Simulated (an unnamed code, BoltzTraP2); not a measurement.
**Band extrema and thermoelectric coefficients of PbO (invented, zincblende type)**

How do electrons and holes move in PbO (invented, zincblende type)? Find the band edges, their curvature and the transport coefficients against doping.

Method: DFT PBE, scalar-relativistic, plane waves, PAW, in the unnamed code.

## Step 1: Set-up

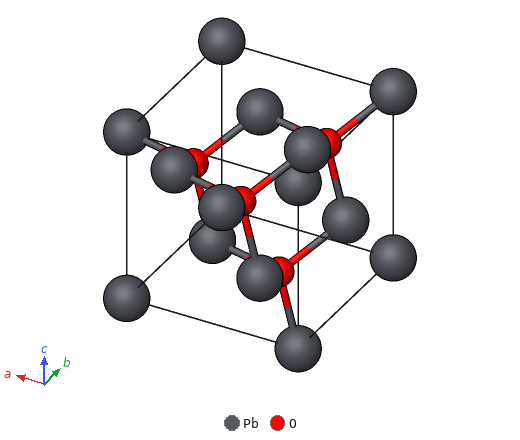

The cell as given, from a free direction (lead dark grey, oxygen red). This picture shows the conventional cell, with its axes. Bonds to atoms that aren't drawn are left out. Some periodic images of atoms are drawn too.

## Step 2: A first look on a coarse mesh

A cheap first run: it tells metal from semiconductor and sets the mesh and the occupations of what follows.

input.yaml

```yaml
crystal:
  lattice:
    - [0.0, 2.48261, 2.48261]
    - [2.48261, 0.0, 2.48261]
    - [2.48261, 2.48261, 0.0]
  atoms:
    - { symbol: Pb, position: [0.0, 0.0, 0.0] }
    - { symbol: O, position: [0.75, 0.75, 0.75] }
kpoints:
  mp_grid: { grid: [6, 6, 6] }
hamiltonian:
  xc: pbe
scf:
  occupations: { method: gaussian, width: 0.1 }
output:
  forces: true
  stress: true
  eigenvalues: true
```

The run is started by

```bash
$ dft run input.yaml --threads 2 --pin off --max-ram 5120MiB --backend cpu --events-out ev --progress --plain --runs-dir out
```

Numbers of over 12 decimals in the logs are rounded to 6 here.

The program printed:

```text
Engine: dft, aarch64-unknown-linux-gnu
Pseudopotentials: kind: paw
Pseudopotential: Pb, paw, valence charge 14, recommended cutoff 420 eV (normal), Pb.paw
Pseudopotential: O, paw, valence charge 6, recommended cutoff 420 eV (normal), O.paw
Functional definition: PBE
  parameter kappa = 0.804
  parameter beta = 0.066725
  exchange = pbe_x(kappa = kappa, mu = beta*pi^2/3)
  correlation = pbe_c(beta = beta)
Crystal: 2 atoms, lattice volume = 30.602 Å³
Basis set: ecut = 420 eV, 609 PW (Γ), exchange–correlation on 48×48×48 points (8 copies of the dense FFT grid, shifted against one another)
Bands: 14, of which v1, the nominal top of the filled ones, is band 10 counted from 1 (9 counted from 0)
Symmetry: 24 space group operations
Space group: F-43m (ITA 216), of the structure as read, at distance tolerance 3.1e-5 Å
k-points: 16 of 216 (time reversal used)
Non-local potential: Pb, projectors of the file, l = 0: 2, l = 1: 2, l = 2: 2, l = 3: 2
Non-local potential: O, projectors of the file, l = 0: 2, l = 1: 2, l = 2: 1
PAW form: soft (Blöchl's): semilocal exchange-correlation on the pseudo side does not see the compensation charge
PAW one-centre angular grid: Pb, 590 points (default); XC on 64 Gauss nodes
PAW one-centre angular grid: O, 110 points (default); XC on 64 Gauss nodes
Initial density: superposition of atomic densities (neutral atoms: chi_scale 0, normalization atom), corrected by the library's trained network
Initial wavefunctions: pseudopotential atomic-orbital guess
Functional: x = pbe(κ = 0.804, μ = 0.219515), c = pbe(β = 0.066725)
SCF iter   1: F=—  HF=-12471.351035 eV  |F-HF|=—  |Δ(HF+E_count)|=         —  Δρ=5.10e-3  dr2=6.29e-3  ethr=1.77e-3  ⟨swp⟩=5.8  Hψ=1280  notcnv=0
preconditioner: auto → none  [insulator: Δε(μ)=0.574 eV  Ē_g=18.633 eV  σ=0.100 eV  W_gap=0.75  n_scr=14 (ndim 8)  ℏωp=30.0 eV  f_vac=0.008  D(μ)=0.51/eV (n_scr^D=0)  ε∞_Penn≈3.6]
SCF iter   2: F=—  HF=-12471.351609 eV  |F-HF|=—  |Δ(HF+E_count)|=   5.74e-4  Δρ=2.28e-3  dr2=1.27e-3  ethr=3.15e-5  ⟨swp⟩=2.1  Hψ=416  notcnv=0
SCF iter   3: F=—  HF=-12471.351866 eV  |F-HF|=—  |Δ(HF+E_count)|=   2.57e-4  Δρ=2.41e-4  dr2=1.92e-5  ethr=6.37e-6  ⟨swp⟩=2.5  Hψ=340  notcnv=0
SCF iter   4: F=—  HF=-12471.351880 eV  |F-HF|=—  |Δ(HF+E_count)|=   1.40e-5  Δρ=2.64e-5  dr2=9.08e-8  ethr=9.62e-8  ⟨swp⟩=2.0  Hψ=318  notcnv=0
iter 5 did not close the SCF: its close was put off for the readings that it lacked (scf_convergence_deferred on its scf_iter line)
SCF iter   5: F=-12471.351880 eV  HF=-12471.351880 eV  |F-HF|=1.37e-8  |Δ(HF+E_count)|=   4.59e-8  Δρ=8.27e-6  dr2=1.84e-8  ethr=4.54e-10  ⟨swp⟩=2.4  Hψ=386  notcnv=0
SCF iter   6: F=-12471.351880 eV  HF=-12471.351880 eV  |F-HF|=2.36e-11  |Δ(HF+E_count)|=   4.79e-9  Δρ=1.37e-6  dr2=4.75e-10  ethr=9.19e-11  ⟨swp⟩=4.5  Hψ=1129  notcnv=0
SCF 1 converged in 6 iterations: F = -12471.351880 eV  dr2 = 4.75e-10
  greatest PAW one-centre occupation: 0.980 electrons in one spin orbital (limit 2), on the Pb atom at site 0 (counted from 0), in its partial waves of l = 2
SCF converged after 6 iterations
Free energy (F): -12471.351880 eV
Harris-Foulkes:  -12471.351880 eV  (|F-HF|=2.36e-11)
Internal energy: -12471.349310 eV  (E = F + TS)
E sigma→0 (E₀):  -12471.350595 eV
Entropy (-TS):   -0.002570 eV (-1.285 meV/atom)
Fermi energy:    14.365719 eV
--- Per-component energies (eV) ---
  E_band       = 22.324913
  E_kinetic    = 476.680506
  E_local      = -1243.281398  (includes V_loc(G=0)·N_el)
  E_nonlocal   = 399.942477
  E_hartree    = 496.094726
  E_xc         = -298.683301
  E_vxc        = -232.107898  (∫ρ·V_xc dr)
  E_paw        = -10564.344315  (= ΣΔE_a)
  E_vpaw       = -371.101515  (= ΣTr[D̂ρ^β])
  E_aug_tail   = 0.002441  (compensation charges beyond the density's cutoff)
  E_ewald      = -1737.760447
  E_smearing   = -0.002570  (= −TS)
  E_closure    = -0.000000  (closes the sum)
  Σ components = -12471.351880   (vs F -12471.351880, Δ=0.00e0)
--- Forces (eV/Å), atoms counted from 1 ---
  atom   1  Pb     0.00000000    -0.00000000     0.00000000
  atom   2  O     -0.00000000     0.00000000     0.00000000
  max |Σ_I F_I| component: 2.22e-16 eV/Å
--- Stress (GPa, compression-positive) ---
       54.906427       0.000000      -0.000000
       -0.000000      54.906427       0.000000
        0.000000       0.000000      54.906427
  P = ⅓ Tr σ = 54.9064 GPa (549.064 kbar)
--- Band table (eV; the first three rows and the last of 16) ---
  k-point 0: bands = [... 6 lower, 6.7288, 9.8801, 9.8801, 9.8801, 20.2527, 20.2528, 20.2528, 24.6032]
  k-point 1: bands = [... 6 lower, 6.0892, 9.6726, 9.6726, 10.2606, 18.1200, 20.4423, 20.4423, 24.6522]
  k-point 2: bands = [... 6 lower, 4.5496, 9.2670, 9.2670, 10.9797, 16.3665, 20.5336, 20.5336, 23.4447]
  k-point 15: bands = [... 6 lower, 4.0349, 7.3034, 7.5661, 14.3168, 14.9031, 18.9435, 19.3158, 23.2268]
```

The job ended after 0.5 s (2 threads of Arm Neoverse V2, shared host; peak memory 0.26 GiB).

Reading the cycles: dr2 is the Hartree energy of the density residual (eV), the measure of convergence; HF is the Harris–Foulkes estimate of the energy, which meets the free energy F at convergence.

This step gave:

* free energy: -12471.3519 eV
* energy at zero smearing: -12471.3506 eV
* smearing term TS: 0.002570 eV
* pressure: 54.91 GPa
* energy per atom: -6235.6753 eV
* volume per atom: 15.30 Å³
* gap on the ground-state mesh: 0 eV

The cell starts compressed (54.9 GPa), and the mesh shows no gap.

## Step 3: Rough relaxation

The start is far from rest, so a rough relaxation on the coarse mesh comes first.

input.yaml, as its differences from that of step 2:

```diff
@@ -9,3 +9,3 @@
 kpoints:
-  mp_grid: { grid: [6, 6, 6] }
+  mp_grid: { grid: [8, 8, 8] }
 hamiltonian:
@@ -18 +18,6 @@
   eigenvalues: true
+relax:
+  adjacent_minimum: "off"
+  f_tol: 0.05
+  max_steps: 80
+  cell: { stress_tol: 0.5 }
```

The program printed:

```text
[...]
Crystal: 2 atoms, lattice volume = 30.602 Å³
Basis set: ecut = 420 eV, 609 PW (Γ), exchange–correlation on 48×48×48 points (8 copies of the dense FFT grid, shifted against one another)
Bands: 14, of which v1, the nominal top of the filled ones, is band 10 counted from 1 (9 counted from 0)
Symmetry: 24 space group operations
[...]
k-points: 29 of 512 (time reversal used)
[...]
SCF iter   1: F=—  HF=-12471.346383 eV  |F-HF|=—  |Δ(HF+E_count)|=         —  Δρ=6.43e-3  dr2=1.09e-2  ethr=1.77e-3  ⟨swp⟩=5.8  Hψ=2323  notcnv=0
[...]
SCF iter   6: F=-12471.346862 eV  HF=-12471.346862 eV  |F-HF|=8.87e-8  |Δ(HF+E_count)|=   1.16e-6  Δρ=1.40e-5  dr2=7.19e-8  ethr=5.00e-10  ⟨swp⟩=7.9  Hψ=2123  notcnv=0
SCF 1 converged in 6 iterations: F = -12471.346862 eV  dr2 = 7.19e-8
[...]
relax step   1: F+E_penalty+E_count = -12471.34686194 eV  Δ(F+E_penalty+E_count) = +0.000e0 eV  max|allowed force component| = 9.622e-16 eV/Å  Δτ_max = 0.0000 Å  P = +54.493 GPa  Ω = 30.602 Å³  (6 SCF iters, dr2 threshold 1.00e-7 eV, accepted)
Crystal: 2 atoms, lattice volume = 35.300 Å³
Basis set: ecut = 420 eV, 701 PW (Γ), exchange–correlation on 48×48×48 points (8 copies of the dense FFT grid, shifted against one another)
[...]
iter 1 solved again at ethr=4.14e-4 eV; its pass at ethr=3.10e-3 eV (dr2=8.28e-2 eV) is discarded
[...]
SCF iter   6: F=-12472.469666 eV  HF=-12472.469666 eV  |F-HF|=3.40e-8  |Δ(HF+E_count)|=   4.28e-7  Δρ=1.43e-5  dr2=7.08e-8  ethr=1.00e-9  ⟨swp⟩=7.8  Hψ=2199  notcnv=0
SCF 2 converged in 6 iterations: F = -12472.469666 eV  dr2 = 7.08e-8
[...]
relax step   2: F+E_penalty+E_count = -12472.46966607 eV  Δ(F+E_penalty+E_count) = -1.123e0 eV  max|allowed force component| = 8.697e-16 eV/Å  Δτ_max = 0.0000 Å  P = +25.274 GPa  Ω = 35.300 Å³  energy of the carried Pulay correction = -1.004e-2 eV  (6 SCF iters, dr2 threshold 2.00e-7 eV, accepted)
Crystal: 2 atoms, lattice volume = 40.427 Å³
Basis set: ecut = 420 eV, 749 PW (Γ), exchange–correlation on 48×48×48 points (8 copies of the dense FFT grid, shifted against one another)
[...]
SCF iter   6: F=-12472.943759 eV  HF=-12472.943759 eV  |F-HF|=1.28e-7  |Δ(HF+E_count)|=   2.59e-6  Δρ=1.72e-5  dr2=1.88e-7  ethr=1.00e-9  ⟨swp⟩=5.2  Hψ=2274  notcnv=0
SCF 3 converged in 6 iterations: F = -12472.943759 eV  dr2 = 1.88e-7
relax step   3: F+E_penalty+E_count = -12472.94375921 eV  Δ(F+E_penalty+E_count) = -4.741e-1 eV  max|allowed force component| = 6.661e-16 eV/Å  Δτ_max = 0.0000 Å  P = +6.560 GPa  Ω = 40.427 Å³  energy of the carried Pulay correction = -1.951e-2 eV  (6 SCF iters, dr2 threshold 2.00e-7 eV, accepted)
[...]
relax step   4: F+E_penalty+E_count = -12472.98935902 eV  Δ(F+E_penalty+E_count) = -4.560e-2 eV  max|allowed force component| = 6.291e-16 eV/Å  Δτ_max = 0.0000 Å  P = +0.878 GPa  Ω = 42.592 Å³  energy of the carried Pulay correction = -2.311e-2 eV  (6 SCF iters, dr2 threshold 2.00e-7 eV, accepted)
[...]
relax step   5: F+E_penalty+E_count = -12472.98979019 eV  Δ(F+E_penalty+E_count) = -4.312e-4 eV  max|allowed force component| = 5.921e-16 eV/Å  Δτ_max = 0.0000 Å  P = +0.029 GPa  Ω = 42.947 Å³  energy of the carried Pulay correction = -2.368e-2 eV  (4 SCF iters, dr2 threshold 2.00e-7 eV, accepted)
[...]
relax step   6: F+E_penalty+E_count = -12473.13343805 eV  Δ(F+E_penalty+E_count) = -1.436e-1 eV  max|allowed force component| = 7.031e-16 eV/Å  Δτ_max = 0.0000 Å  P = +3.938 GPa  Ω = 42.947 Å³  stress off target by 3.94e0 GPa  SCF on the basis re-selected at this cell (its energy is not comparable with the rows above)  (7 SCF iters)
[...]
relax step   7: F+E_penalty+E_count = -12473.15608201 eV  Δ(F+E_penalty+E_count) = -2.264e-2 eV  max|allowed force component| = 6.291e-16 eV/Å  Δτ_max = 0.0000 Å  P = +1.103 GPa  Ω = 44.639 Å³  energy of the carried Pulay correction = -3.504e-3 eV  (5 SCF iters, dr2 threshold 2.00e-7 eV, accepted)
[...]
relax step   8: F+E_penalty+E_count = -12473.15673373 eV  Δ(F+E_penalty+E_count) = -6.517e-4 eV  max|allowed force component| = 4.071e-16 eV/Å  Δτ_max = 0.0000 Å  P = +0.002 GPa  Ω = 45.394 Å³  energy of the carried Pulay correction = -5.425e-3 eV  (5 SCF iters, dr2 threshold 2.00e-7 eV, accepted)
[...]
SCF iter   6: F=-12473.162457 eV  HF=-12473.162457 eV  |F-HF|=2.73e-9  |Δ(HF+E_count)|=   2.41e-7  Δρ=1.66e-6  dr2=3.00e-10  ethr=1.00e-11  ⟨swp⟩=4.1  Hψ=1870  notcnv=0
SCF 9 converged in 6 iterations: F = -12473.162457 eV  dr2 = 3.00e-10
relax step   9: F+E_penalty+E_count = -12473.16245711 eV  Δ(F+E_penalty+E_count) = -5.723e-3 eV  max|allowed force component| = 3.701e-16 eV/Å  Δτ_max = 0.0000 Å  P = +0.041 GPa  Ω = 45.394 Å³  stress off target by 4.13e-2 GPa  SCF on the basis re-selected at this cell (its energy is not comparable with the rows above)  (6 SCF iters)
[...]
SCF converged after 6 iterations
Free energy (F): -12473.162457 eV
[...]
Internal energy: -12473.162456 eV  (E = F + TS)
E sigma→0 (E₀):  -12473.162457 eV
Entropy (-TS):   -0.000001 eV (-0.001 meV/atom)
Fermi energy:    7.567883 eV
[...]
--- Stress (GPa, compression-positive) ---
        0.041252       0.000000      -0.000000
        0.000000       0.041252       0.000000
       -0.000000      -0.000000       0.041252
  P = ⅓ Tr σ = 0.0413 GPa (0.413 kbar)
--- Band table (eV; the first three rows and the last of 29) ---
  k-point 0: bands = [... 6 lower, 0.4843, 5.1752, 5.1752, 5.1752, 12.4837, 12.4837, 12.4837, 15.2909]
  k-point 1: bands = [... 6 lower, 0.3689, 5.1051, 5.1051, 5.2240, 11.4307, 12.5493, 12.5493, 16.4255]
  k-point 2: bands = [... 6 lower, 0.0693, 4.9432, 4.9432, 5.2726, 10.2861, 12.6555, 12.6555, 16.5310]
  k-point 28: bands = [... 6 lower, -0.3655, 3.6505, 3.7124, 7.3018, 9.7680, 10.5389, 12.4512, 15.9443]
--- Relaxed structure (7 steps of the walk, 7 accepted, 2 SCFs on fresh bases) ---
  F+E_penalty+E_count = -12473.16245711 eV   max|allowed force component| = 3.701e-16 eV/Å   (the final SCF, on the basis selected at the relaxed cell)
  cell:  # Å, volume = 45.3942 Å³
    - [0, 2.831327, 2.831327]
    - [2.831327, 0, 2.831327]
    - [2.831327, 2.831327, 0]
  atoms:
    - { symbol: Pb, position: [0, 0, 0] }
    - { symbol: O, position: [0.75, 0.75, 0.75] }
```

The job ended after 8.7 s (2 threads; peak memory 0.3 GiB; 16 s of CPU time).

Step by step:

```csv
step,energy less that of the first step (eV),largest force component (eV/Å),pressure (GPa),volume (Å³)
1,0.0000,0.0000,54.49,30.60
2,-1.1228,0.0000,25.27,35.30
3,-1.5969,0.0000,6.56,40.43
4,-1.6425,0.0000,0.88,42.59
5,-1.6429,0.0000,0.03,42.95
6*,-1.7866,0.0000,3.94,42.95
7,-1.8092,0.0000,1.10,44.64
8,-1.8099,0.0000,0.00,45.39
9*,-1.8156,0.0000,0.04,45.39
```

Relaxation steps marked * repeat the geometry before them on a plane-wave basis chosen anew for their cell, so energy and pressure can jump there.

Forces are held to the 24 operations that the run works with; a distortion that breaks them can't arise in this run.

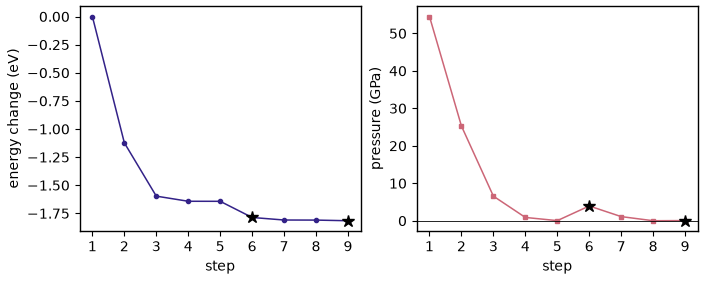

Energy and pressure along the relaxation. Stars mark steps on a basis chosen anew.

```csv
cell as run,before,after,change
a (Å),3.511,4.004,+14.0 %
b (Å),3.511,4.004,+14.0 %
c (Å),3.511,4.004,+14.0 %
volume (Å³/atom),15.30,22.70,+48.3 %
```

Final coordinates:

```
Pb O
1.0
     0.00000    2.83133    2.83133
     2.83133    0.00000    2.83133
     2.83133    2.83133    0.00000
Pb O
1 1
Direct
  0.00000 0.00000 0.00000
  0.75000 0.75000 0.75000
```

This step gave:

| Item | Value |
| --- | --- |
| free energy | -12473.1625 eV |
| pressure | 0.04125 GPa |
| energy per atom | -6236.5812 eV |
| volume per atom | 22.70 Å³ |
| VBM k | 0.25, -0.5, -0.25 |
| CBM k | 0, -0.5, -0.5 |
| gap on the ground-state mesh | 0.5196 eV |
| direct gap on the ground-state mesh | 0.6996 eV |

The relaxation ends with a pressure of 0.04 GPa.

## Step 4: Relaxing the structure

Gaps and masses hang on the geometry, which is therefore relaxed at this level first.

input.yaml

```yaml
crystal:
  lattice:
    - [0.0, 2.8313267974, 2.8313267974]
    - [2.8313267974, 0.0, 2.8313267974]
    - [2.8313267974, 2.8313267974, 0.0]
  atoms:
    - { symbol: Pb, position: [0.0, 0.0, 0.0] }
    - { symbol: O, position: [0.75, 0.75, 0.75] }
kpoints:
  mp_grid: { grid: [12, 12, 12] }
hamiltonian:
  xc: pbe
scf:
  occupations: { method: gaussian, width: 0.02 }
output:
  forces: true
  stress: true
  eigenvalues: true
relax:
  adjacent_minimum: "off"
  f_tol: 0.005
  max_steps: 80
  cell: { stress_tol: 0.05 }
```

The program printed:

```text
[...]
Crystal: 2 atoms, lattice volume = 45.394 Å³
Basis set: ecut = 420 eV, 893 PW (Γ), exchange–correlation on 54×54×54 points (8 copies of the dense FFT grid, shifted against one another)
Bands: 14, of which v1, the nominal top of the filled ones, is band 10 counted from 1 (9 counted from 0)
Symmetry: 24 space group operations
[...]
k-points: 72 of 1728 (time reversal used)
[...]
k-point 71: bands = [... 6 lower, -0.3655, 3.6504, 3.7123, 7.3017, 9.7680, 10.5389, 12.4512, 15.9443]
--- Relaxed structure (1 steps of the walk, 1 accepted, 1 SCFs on fresh bases) ---
[...]
cell:  # Å, volume = 45.3942 Å³
    - [0.0, 2.8313267974, 2.8313267974]
    - [2.8313267974, 0.0, 2.8313267974]
    - [2.8313267974, 2.8313267974, 0.0]
  atoms:
    - { symbol: Pb, position: [0.0, 0.0, 0.0] }
    - { symbol: O, position: [0.750000, 0.750000, 0.750000] }
[key lines of the parts left out:]
SCF converged after 5 iterations
Free energy (F): -12473.162486 eV
Fermi energy:    7.561776 eV
P = ⅓ Tr σ = 0.0401 GPa (0.401 kbar)
```

Wall time 5.3 s (2 threads); peak memory 0.36 GiB.

Little changed from the start: no atom moved by 0.005 Å and no cell edge by 0.1 %.

This step gave:

- pressure: 0.04012 GPa

## Step 5: Tight relaxation

The runs that follow take small differences, which need a base closer to rest than an ordinary relaxation gives.

input.yaml, the sections that differ from step 4:

```yaml
scf:
  occupations: { method: fixed }
relax:
  adjacent_minimum: "off"
  f_tol: 0.001
  max_steps: 60
  cell: { stress_tol: 0.01 }
# crystal, kpoints, hamiltonian, output: as in step 4
```

The program printed:

```text
[...]
Crystal: 2 atoms, lattice volume = 45.394 Å³
Basis set: ecut = 420 eV, 893 PW (Γ), exchange–correlation on 54×54×54 points (8 copies of the dense FFT grid, shifted against one another)
Bands: 14, of which v1, the nominal top of the filled ones, is band 10 counted from 1 (9 counted from 0)
Symmetry: 24 space group operations
[...]
k-points: 72 of 1728 (time reversal used)
[...]
k-point 71: bands = [... 6 lower, -0.3718, 3.6459, 3.7077, 7.2932, 9.7603, 10.5294, 12.4419, 15.9339]
--- Relaxed structure (3 steps of the walk, 3 accepted, 1 SCFs on fresh bases) ---
[...]
cell:  # Å, volume = 45.4220 Å³
    - [0, 2.831905, 2.831905]
    - [2.831905, 0, 2.831905]
    - [2.831905, 2.831905, 0]
  atoms:
    - { symbol: Pb, position: [0, 0, 0] }
    - { symbol: O, position: [0.75, 0.75, 0.75] }
[key lines of the parts left out:]
SCF converged after 6 iterations
Free energy (F): -12473.162460 eV
Fermi energy:    7.293162 eV
P = ⅓ Tr σ = 0.0017 GPa (0.017 kbar)
```

It took 9.5 s on 2 threads; peak memory 0.35 GiB; 19 s of CPU time.

Little changed from the start: no atom moved by 0.005 Å and no cell edge by 0.1 %.

Numbers from this step:

* pressure: 0.001682 GPa
* volume per atom: 22.71 Å³
* gap on the ground-state mesh: 0.5211 eV
* direct gap on the ground-state mesh: 0.7011 eV

[end of part 1 of 3]

[Launcher and loader lines and one remark on files are left out of these logs.]

[Logs are printed without paths, hosts, clocks, repeated set-up lines and the standing remarks that a program may print on its own settings, such as how far it seeks lower states.]

[Hosts, paths, dates, database ids (printed as entryN), source tags and the programs' standing remarks are cut or masked in the printed files.]
